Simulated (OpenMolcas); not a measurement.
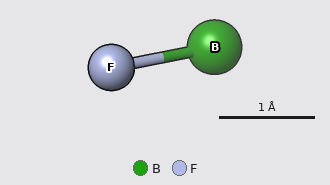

*The structure as given in the input (ball-and-stick view, seen at a tilt).*

Bond lengths as drawn: B–F 1.24 Å.

# Run report: BF, excited-state calculation (part 1 of 4)

The run: excited-state calculation of BF (13768-60-0). Method and program: CASPT2/ANO-S-VTZP (OpenMolcas 26.06).

Some settings of this run were made unusual or wrong on purpose. The geometry comes from this level: GFN2-xTB.

**What the program printed**
```
--- Start Module: gateway ---

                                              &GATEWAY

                       available to each process: 1.9 GB of memory, 1 thread

++    Symmetry information:
      ---------------------

                    Character Table for C1

                             E
                    a        1  x, y, xy, Rz, z, xz, Ry, yz, Rx, I
--

++    Basis set information:
      ----------------------

      Basis set label: B.ANO-S...4S3P2D.

      Electronic valence basis set:
      ------------------
      Associated Effective Charge   5.000000 au
      Associated Actual Charge      5.000000 au
      Nuclear Model: Point charge

      Shell  nPrim  nBasis  Cartesian Spherical Contaminant
         s      10       4        X
         p       6       3        X
         d       3       2                 X

      Basis set label: F.ANO-S...4S3P2D.

      Electronic valence basis set:
      ------------------
      Associated Effective Charge   9.000000 au
      Associated Actual Charge      9.000000 au
      Nuclear Model: Point charge

      Shell  nPrim  nBasis  Cartesian Spherical Contaminant
         s      10       4        X
         p       6       3        X
         d       3       2                 X
--

++    Molecular structure info:
      -------------------------

                    ************************************************
                    **** Cartesian Coordinates / bohr, angstrom ****
                    ************************************************

     Center  Label                x              y              z                     x              y              z
        1      B1               0.000000       0.000000       0.000000              0.000000       0.000000       0.000000
        2      F2               0.000000       0.000000       2.351556              0.000000       0.000000       1.244390
--

            Nuclear Potential Energy             19.13626313 au

--- Stop Module: gateway /rc=_RC_ALL_IS_WELL_ ---

--- Start Module: seward ---

                                              &SEWARD

                       available to each process: 1.9 GB of memory, 1 thread

               SEWARD will generate:
                  Multipole Moment integrals up to order  2
                  Kinetic Energy integrals
                  Nuclear Attraction integrals (point charge)
                  One-Electron Hamiltonian integrals
                  Velocity integrals
                  Orbital angular momentum around (  0.0000   0.0000   1.4888 )
                  Velocity quadrupole around (  0.0000   0.0000   1.4888 )
                  RI decomposed two-electron repulsion integrals stored Cholesky style
                   - acCD auxiliary basis
                   - CD Threshold:   1.00E-04

                   Integrals are discarded if absolute value <: 1.00E-14
                   Integral cutoff threshold is set to       <: 1.00E-16

            Nuclear Potential Energy             19.13626313 au

      Basis set specifications :
      Symmetry species         a
      Basis functions           46

--- Stop Module: seward /rc=_RC_ALL_IS_WELL_ ---

--- Start Module: rasscf ---

                                              &RASSCF

                       available to each process: 1.9 GB of memory, 1 thread

      Header of the ONEINT file:
      --------------------------

      OrdInt status: non-squared

      Cartesian coordinates in angstrom:
      -----------------------------------------------------
      No.  Label        X            Y            Z
      -----------------------------------------------------
       1   B1         0.00000000   0.00000000   0.00000000
       2   F2         0.00000000   0.00000000   1.24439000
      -----------------------------------------------------
      Nuclear repulsion energy =   19.13626313

++    Wave function specifications:
      -----------------------------

      Number of closed shell electrons           4
      Number of electrons in active shells      10
      Max number of holes in RAS1 space          0
      Max nr of electrons in RAS3 space          0
      Number of inactive orbitals                2
      Number of active orbitals                  8
      Number of secondary orbitals              36
      Spin quantum number                      0.0
      State symmetry                             1
--

++    Orbital specifications:
      -----------------------

      Symmetry species                           1
                                                 a
      Frozen orbitals                            0
      Inactive orbitals                          2
      Active orbitals                            8
      RAS1 orbitals                              0
      RAS2 orbitals                              8
      RAS3 orbitals                              0
      Secondary orbitals                        36
      Deleted orbitals                           0
      Number of basis functions                 46
--

++    CI expansion specifications:
      ----------------------------

      Number of CSFs                          1176
      Number of spin combinations             1596
      Number of determinants                  3136
      Number of root(s) required                 4
      Root chosen for geometry opt.              4
      CI roots used                              1     2     3     4
      weights                                0.250 0.250 0.250 0.250
      highest root included in the CI            4
      max. size of the explicit Hamiltonian    200
--

++    Optimization specifications:
      ----------------------------

      RASSCF algorithm: LK RI/DF
      Maximum number of macro iterations       200
      Maximum number of SX iterations          100
      Threshold for RASSCF energy            1.000E-08
      Threshold for max MO rotation          1.000E-01
      Threshold for max BLB element          1.000E-04
      Level shift parameter                  5.000E-01
      Make Quasi-Newton update
--

      The MO-coefficients are taken from the file:
      step2.RasOrb
      Title: RASSCF average (pseudo-natural) orbitals

      Total molecular charge    0.00

      ************************************************************************************************************************
      *                                            Wave function control section                                             *
      ************************************************************************************************************************

                                         RASSCF iterations: Energy and convergence statistics
                                         ----------------------------------------------------

          iter iter root      energy       change     param      element    value   shift minimum  type update hh:mm:ss
 Nr of preliminary CI iterations:   5
        1   1    5    0  -123.96734063    0.00E+00  -3.76E-04    7  40 1 -6.77E-05   0.27   0.00    SX    NO    0:00:00
        2   1    4    0  -123.96734064   -1.58E-08* -7.98E-05    4  40 1 -1.26E-05   0.27   0.00    SX    NO    0:00:00
        3   1    4    0  -123.96734064   -1.47E-09  -2.08E-05    4  37 1 -3.35E-06   0.27   0.00    SX    NO    0:00:00
        4   6    4    0  -123.96734154   -9.00E-07* -3.54E-04    7  40 1  5.16E-05   0.27   0.00    SX    NO    0:00:00
        5   3    4    0  -123.96734155   -8.62E-09  -1.80E-04    7  40 1  1.48E-05   0.27   1.65    QN   YES    0:00:00
      Convergence after  5 iterations
        6   3    4    0  -123.96734156   -2.45E-09  -1.80E-04    1  10 1 -6.20E-06   0.27   1.65    QN   YES    0:00:00

      ************************************************************************************************************************
                                                      Wave function printout:
                       occupation of active orbitals, and spin coupling of open shells (u,d: Spin up or down)
      ************************************************************************************************************************

      Note: transformation to natural orbitals
      has been made, which may change the order of the CSFs.

      printout of CI-coefficients larger than  0.05 for root  1
      energy=    -124.204815
      conf/sym  11111111     Coeff  Weight
             1  22222000   0.97136 0.94353
             3  22220200  -0.12369 0.01530
             6  22220020  -0.12369 0.01530
           245  20222002  -0.05186 0.00269

      printout of CI-coefficients larger than  0.05 for root  2
      energy=    -123.945988
      conf/sym  11111111     Coeff  Weight
             2  2222ud00   0.45144 0.20379
             4  2222u0d0   0.87272 0.76165
             9  222200ud  -0.05295 0.00280
           248  2022u0d2  -0.05096 0.00260

      printout of CI-coefficients larger than  0.05 for root  3
      energy=    -123.945988
      conf/sym  11111111     Coeff  Weight
             2  2222ud00  -0.87272 0.76165
             4  2222u0d0   0.45144 0.20379
             8  22220u0d   0.05295 0.00280
           246  2022ud02   0.05096 0.00260

      printout of CI-coefficients larger than  0.05 for root  4
      energy=    -123.772575
      conf/sym  11111111     Coeff  Weight
             3  22220200  -0.51922 0.26959
             5  22220ud0  -0.12770 0.01631
             6  22220020   0.51922 0.26959
            11  222u2d00  -0.23165 0.05366
            13  222u20d0  -0.36491 0.13316
            16  222u02d0   0.07690 0.00591
            31  22u22d00   0.36491 0.13316
            33  22u220d0  -0.23165 0.05366
            38  22u20d20   0.07690 0.00591
            94  22202020  -0.06688 0.00447
           111  22ud2200  -0.06750 0.00456
           114  22ud2020  -0.06750 0.00456
           116  22ud0220   0.05653 0.00320
           171  22022200   0.06688 0.00447

      Natural orbitals and occupation numbers for root  1
      sym 1:   1.999695   1.983819   1.987388   1.987388   1.927463   0.047857   0.047857   0.018533

      Natural orbitals and occupation numbers for root  2
      sym 1:   1.999202   1.975480   1.989915   1.983414   1.002387   0.020366   1.008836   0.020401

      Natural orbitals and occupation numbers for root  3
      sym 1:   1.999202   1.975480   1.983414   1.989915   1.002387   1.008836   0.020366   0.020401

      Natural orbitals and occupation numbers for root  4
      sym 1:   1.999027   1.979062   1.767085   1.767085   0.825273   0.823539   0.823539   0.015390

      ************************************************************************************************************************
      *                                                    Final results                                                     *
      ************************************************************************************************************************

++    Final optimization conditions:
      ------------------------------

      Average CI energy                            -123.96734156
      RASSCF energy for state  4                   -123.77257495
      Super-CI energy                                -0.00000000
      RASSCF energy change                            0.00000000
      Max change in MO coefficients               1.795E-04
      Max non-diagonal density matrix element    -1.796E-04
      Maximum BLB matrix element                 -6.204E-06
      (orbital pair   1,  10 in symmetry   1)
      Norm of electronic gradient            1.423E-01
--

      Final state energy(ies):
      ------------------------

::    RASSCF root number  1 Total energy:   -124.20481466
::    RASSCF root number  2 Total energy:   -123.94598831
::    RASSCF root number  3 Total energy:   -123.94598831
::    RASSCF root number  4 Total energy:   -123.77257495
      Von Neumann Entropy (Root   1) =  0.40165

      Mulliken population analysis for root number:  1
      -----------------------------------------------

++    Molecular charges:
      ------------------

      Mulliken charges per centre
      ---------------------------

                B1      F2
      Total    4.9454  9.0546

      N-E      0.0546 -0.0546

      Total electronic charge=   14.000000

      Total            charge=   -0.000000
--

      Expectation values of various properties for root number:  1
      -----------------------------------------------------------

++    Molecular properties:
      ---------------------

      Charge (e):
                      =   -0.0000
      Dipole Moment (debye):
      Origin of the operator (angstrom)=    0.0000    0.0000    0.7878
                   X=  9.7298E-16               Y=  2.1337E-15               Z=  1.5645E+00           Total=  1.5645E+00
      Quadrupole Moment (debye*angstrom):
      Origin of the operator (angstrom)=    0.0000    0.0000    0.7878
                  XX= -1.0498E+01              XY= -1.7913E-12              XZ= -8.6253E-16              YY= -1.0498E+01
                  YZ= -4.8162E-15              ZZ= -1.4867E+01
      In traceless form (debye*angstrom)
                  XX=  2.1847E+00              XY= -2.6870E-12              XZ= -1.2938E-15              YY=  2.1847E+00
                  YZ= -7.2243E-15              ZZ= -4.3693E+00
--

      LoProp population analysis for root number:  1
      -----------------------------------------------

++    LoProp analysis:
      ----------------

++    Static properties:
      ------------------

      LoProp Charges per center

                   B1       F2
      Nuclear      5.0000   9.0000
      Electronic  -4.7977  -9.2023

      Total        0.2023  -0.2023
--

      Natural Bond Order analysis for root number:  1

++    Natural Bond Order analysis
      ---------------------------
      Based on LoProp computed density
      -------------------------------------------------------------------------------------
      Atom A       Atom B       Bond Order
        B1           F2             0.750
      -------------------------------------------------------------------------------------
      NBO located      1.501 electrons involved in    1 bonds.
      NBO located      1.004 non-bonded electrons on atom B1
      NBO located      1.005 non-bonded electrons on atom F2
      NBO located      0.959 non-bonded electrons on atom F2
      NBO located      0.965 non-bonded electrons on atom F2
      NBO located      0.965 non-bonded electrons on atom F2
      The remaining    0.978 electrons are to be considered as diffuse
--

--

      Von Neumann Entropy (Root   2) =  1.16968

      Mulliken population analysis for root number:  2
      -----------------------------------------------

++    Molecular charges:
      ------------------

      Mulliken charges per centre
      ---------------------------

                B1      F2
      Total    5.0539  8.9461

      N-E     -0.0539  0.0539

      Total electronic charge=   14.000000

      Total            charge=   -0.000000
--

      Expectation values of various properties for root number:  2
      -----------------------------------------------------------

++    Molecular properties:
      ---------------------

      Charge (e):
                      =   -0.0000
      Dipole Moment (debye):
      Origin of the operator (angstrom)=    0.0000    0.0000    0.7878
                   X=  8.5492E-14               Y= -3.0845E-13               Z=  2.1203E-01           Total=  2.1203E-01
      Quadrupole Moment (debye*angstrom):
      Origin of the operator (angstrom)=    0.0000    0.0000    0.7878
                  XX= -1.2538E+01              XY= -1.7902E+00              XZ= -1.0196E-13              YY= -1.1708E+01
                  YZ=  3.8300E-13              ZZ= -1.1760E+01
      In traceless form (debye*angstrom)
                  XX= -8.0343E-01              XY= -2.6853E+00              XZ= -1.5294E-13              YY=  4.4109E-01
                  YZ=  5.7451E-13              ZZ=  3.6234E-01
--

      LoProp population analysis for root number:  2
      -----------------------------------------------

++    LoProp analysis:
      ----------------

++    Static properties:
      ------------------

      LoProp Charges per center

                   B1       F2
      Nuclear      5.0000   9.0000
      Electronic  -4.8281  -9.1719
```

Timing: the OpenMolcas run behind this (2 atoms in its input) took 6 s (wall time) on one thread of Arm Neoverse V2. Launch command: `pymolcas step11.inp > step11.log`. The host was shared with other jobs, which can slow a run.
